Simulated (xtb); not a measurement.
Property calculation, with input and output: CH5AlOS

The run: property calculation of CH5AlOS, SMILES C[S][AlH][OH]. Method and program: GFN2-xTB (xtb 6.7.1 later snapshot).

The geometry comes from this level: GFN2-xTB.

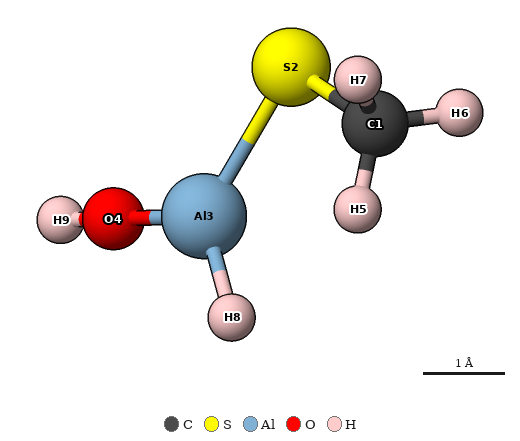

Fig. 1: The structure as given in the input (ball-and-stick view, seen at a tilt; atoms are numbered from 1 in the order of the input). Sticks mark near contacts.

The input (geom.xyz)
```
9
start
C      0.13599     0.93227    -1.55953
S      0.23403     1.31555     0.23036
Al    -0.10925    -0.72356     0.98785
O     -0.14509    -1.05402     2.58816
H     -0.04513    -0.13510    -1.71052
H     -0.67648     1.51201    -1.98687
H      1.07655     1.21913    -2.01945
H     -0.31118    -1.82255    -0.04607
H     -0.15945    -1.24372     3.51606
```

Machine: 1 thread of Arm Neoverse V1, 24 GiB of memory available, shared host.

Run as:
```bash
xtb geom.xyz --esp --gfn 2 > run.log 2> xtb.err
```

Log
```
* xtb version 6.7.1
   ID    Z sym.   atoms
    1    6 C      1
    2   16 S      2
    3   13 Al     3
    4    8 O      4
    5    1 H      5-9

           -------------------------------------------------
          |                Calculation Setup                |
           -------------------------------------------------

          program call               : xtb geom.xyz --esp --gfn 2
          coordinate file            : geom.xyz
          omp threads                :                     1

           -------------------------------------------------
          |                 G F N 2 - x T B                 |
           -------------------------------------------------

      * Hamiltonian:
        H0-scaling (s, p, d)           1.850000    2.230000    2.230000
        zeta-weighting                 0.500000
      * Dispersion:
        s8                             2.700000
        a1                             0.520000
        a2                             5.000000
        s9                             5.000000
      * Repulsion:
        kExp                           1.500000    1.000000
        rExp                           1.000000
      * Coulomb:
        alpha                          2.000000
        third order                    shell-resolved
        anisotropic                    true
        a3                             3.000000
        a5                             4.000000
        cn-shift                       1.200000
        cn-exp                         4.000000
        max-rad                        5.000000

          ...................................................
          :                      SETUP                      :
          :.................................................:
          :  # basis functions                  33          :
          :  # atomic orbitals                  31          :
          :  # shells                           15          :
          :  # electrons                        24          :
          :  max. iterations                   250          :
          :  Hamiltonian                  GFN2-xTB          :
          :  restarted?                      false          :
          :  GBSA solvation                  false          :
          :  PC potential                    false          :
          :  electronic temp.          300.0000000     K    :
          :  accuracy                    1.0000000          :
          :  -> integral cutoff          0.2500000E+02      :
          :  -> integral neglect         0.1000000E-07      :
          :  -> SCF convergence          0.1000000E-05 Eh   :
          :  -> wf. convergence          0.1000000E-03 e    :
          :  Broyden damping             0.4000000          :
          :  net charge                          0          :
          :  unpaired electrons                  0          :
          ...................................................

 iter      E             dE          RMSdq      gap      omega  full diag
   1    -13.2092087 -0.132092E+02  0.164E+01    4.35       0.0  T
   2    -13.2725016 -0.632929E-01  0.854E+00    3.84       1.0  T
   3    -13.2775552 -0.505361E-02  0.317E+00    3.78       1.0  T
   4    -13.2821040 -0.454877E-02  0.102E+00    3.72       1.0  T
   5    -13.2823730 -0.269076E-03  0.556E-01    3.81       1.0  T
   6    -13.2827010 -0.327912E-03  0.188E-01    3.74       1.0  T
   7    -13.2827120 -0.110040E-04  0.816E-02    3.75       1.0  T
   8    -13.2827140 -0.203437E-05  0.416E-02    3.75       1.0  T
   9    -13.2827149 -0.899585E-06  0.100E-02    3.75       3.3  T
  10    -13.2827149 -0.112702E-07  0.563E-03    3.75       5.9  T
  11    -13.2827150 -0.746405E-07  0.135E-03    3.75      24.7  T
  12    -13.2827150  0.104723E-09  0.501E-04    3.75      66.6  T
  13    -13.2827150 -0.355223E-09  0.225E-04    3.75     147.8  T

   *** convergence criteria satisfied after 13 iterations ***

         #    Occupation            Energy/Eh            Energy/eV
      -------------------------------------------------------------
         1        2.0000           -0.6966016             -18.9555
       ...           ...                  ...                  ...
         6        2.0000           -0.4998980             -13.6029
         7        2.0000           -0.4829857             -13.1427
         8        2.0000           -0.4822826             -13.1236
         9        2.0000           -0.4703247             -12.7982
        10        2.0000           -0.4532221             -12.3328
        11        2.0000           -0.3896697             -10.6035
        12        2.0000           -0.3696359             -10.0583 (HOMO)
        13                         -0.2316813              -6.3044 (LUMO)
        14                         -0.1933928              -5.2625
        15                         -0.1719326              -4.6785
        16                         -0.0889070              -2.4193
        17                         -0.0873993              -2.3783
       ...                                ...                  ...
        31                          1.1659306              31.7266
      -------------------------------------------------------------
                  HL-Gap            0.1379545 Eh            3.7539 eV
             Fermi-level           -0.3006586 Eh           -8.1813 eV

 SCC (total)                   0 d,  0 h,  0 min,  0.005 sec
 SCC setup                      ...        0 min,  0.000 sec (  1.211%)
 Dispersion                     ...        0 min,  0.000 sec (  0.613%)
 classical contributions        ...        0 min,  0.000 sec (  0.129%)
 integral evaluation            ...        0 min,  0.001 sec ( 13.203%)
 iterations                     ...        0 min,  0.003 sec ( 60.029%)
 molecular gradient             ...        0 min,  0.001 sec ( 22.952%)
 printout                       ...        0 min,  0.000 sec (  1.598%)

         :::::::::::::::::::::::::::::::::::::::::::::::::::::
         ::                     SUMMARY                     ::
         :::::::::::::::::::::::::::::::::::::::::::::::::::::
         :: total energy             -13.169182958096 Eh    ::
         :: gradient norm              0.000678023559 Eh/a0 ::
         :: HOMO-LUMO gap              3.753933928492 eV    ::
         ::.................................................::
         :: SCC energy               -13.282715591202 Eh    ::
         :: -> isotropic ES            0.055493826463 Eh    ::
         :: -> anisotropic ES          0.003114985259 Eh    ::
         :: -> anisotropic XC          0.001501220080 Eh    ::
         :: -> dispersion             -0.004564776226 Eh    ::
         :: repulsion energy           0.113532633106 Eh    ::
         :: add. restraining           0.000000000000 Eh    ::
         :: total charge               0.000000000000 e     ::
         :::::::::::::::::::::::::::::::::::::::::::::::::::::

           -------------------------------------------------
          |                Property Printout                |
           -------------------------------------------------

    * Orbital Energies and Occupations

         #    Occupation            Energy/Eh            Energy/eV
      -------------------------------------------------------------
         1        2.0000           -0.6966016             -18.9555
         2        2.0000           -0.6847998             -18.6344
         3        2.0000           -0.6030023             -16.4085
         4        2.0000           -0.5852129             -15.9245
         5        2.0000           -0.5045821             -13.7304
         6        2.0000           -0.4998980             -13.6029
         7        2.0000           -0.4829857             -13.1427
         8        2.0000           -0.4822826             -13.1236
         9        2.0000           -0.4703247             -12.7982
        10        2.0000           -0.4532221             -12.3328
        11        2.0000           -0.3896697             -10.6035
        12        2.0000           -0.3696359             -10.0583 (HOMO)
        13                         -0.2316813              -6.3044 (LUMO)
        14                         -0.1933928              -5.2625
        15                         -0.1719326              -4.6785
        16                         -0.0889070              -2.4193
        17                         -0.0873993              -2.3783
        18                         -0.0514092              -1.3989
        19                         -0.0054458              -0.1482
        20                          0.0219526               0.5974
        21                          0.0407499               1.1089
        22                          0.0831947               2.2638
        23                          0.1128981               3.0721
       ...                                ...                  ...
        31                          1.1659306              31.7266
      -------------------------------------------------------------
                  HL-Gap            0.1379545 Eh            3.7539 eV
             Fermi-level           -0.3006586 Eh           -8.1813 eV

     #   Z          covCN         q      C6AA      α(0)
     1   6          3.751    -0.049    21.519     6.615
     2  16          1.807    -0.269   152.623    20.794
     3  13          2.469     0.404    95.725    20.179
     4   8          1.542    -0.457    22.067     6.337
     5   1          0.924     0.063     2.169     2.303
     6   1          0.925     0.062     2.175     2.306
     7   1          0.925     0.062     2.172     2.305
     8   1          0.886    -0.135     6.975     4.134
     9   1          0.807     0.318     0.668     1.283

 Mol. C6AA /au·bohr⁶  :       1512.903408
 Mol. C8AA /au·bohr⁸  :      63759.603778
 Mol. α(0) /au        :         66.256434

Wiberg/Mayer (AO) data.
largest (>0.10) Wiberg bond orders for each atom

 ---------------------------------------------------------------------------
     #   Z sym  total        # sym  WBO       # sym  WBO       # sym  WBO
 ---------------------------------------------------------------------------
     1   6      3.979 --     6      0.985     7      0.985     2      0.976
                             5      0.954
     2  16      2.269 --     3      1.167     1      0.976
     3  13      3.588 --     4      1.416     2      1.167     8      0.865
     4   8      2.321 --     3      1.416     9      0.855
     5   1      0.996 --     1      0.954
     6   1      0.996 --     1      0.985
     7   1      0.996 --     1      0.985
     8   1      0.982 --     3      0.865
     9   1      0.897 --     4      0.855
 ---------------------------------------------------------------------------

Topologies differ in total number of bonds
Writing topology from bond orders to xtbtopo.mol

molecular dipole:
                 x           y           z       tot (Debye)
 q only:       -0.064      -0.378       0.003
   full:       -0.133      -0.763      -0.022       1.968
molecular quadrupole (traceless):
                xx          xy          yy          xz          yz          zz
 q only:       -2.044      -0.651      -5.251      -0.556      -4.188       7.295
  q+dip:       -2.029      -1.028      -7.193      -0.725      -5.295       9.222
   full:        0.215      -1.678      -8.571      -0.896      -6.121       8.357

 ESP plotting routine
 writing <xtb_esp.dat> and <xtb_esp_profile.dat>
 generated          287  surface points
 computing CAO density maxtrix ...
 computing primitive pair data ...
 number of prim pairs        4992
         287  points read.
 computing ESP ...
maximum/minimum/av ESP value :    0.062724   -0.050766    0.014582

           -------------------------------------------------
          | TOTAL ENERGY              -13.169182958096 Eh   |
          | GRADIENT NORM               0.000678023559 Eh/α |
          | HOMO-LUMO GAP               3.753933928492 eV   |
           -------------------------------------------------

------------------------------------------------------------------------
------------------------------------------------------------------------
 total:
 *  cpu-time:     0 d,  0 h,  0 min,  0.640 sec
 * ratio c/w:     1.000 speedup
 SCF:
 *  cpu-time:     0 d,  0 h,  0 min,  0.005 sec
 * ratio c/w:     1.000 speedup
```

Standard error
```
normal termination of xtb
```

Key numbers

- outcome: converged
- electrons treated: 24
- total energy: −13.169183 hartree
- dispersion energy: −0.004565 hartree
- basis functions: 33
- HOMO: −10.06 eV
- LUMO: −6.30 eV
- dipole moment: 1.97 D
- wall time: 0.66 s
- peak memory: 0.072 GiB
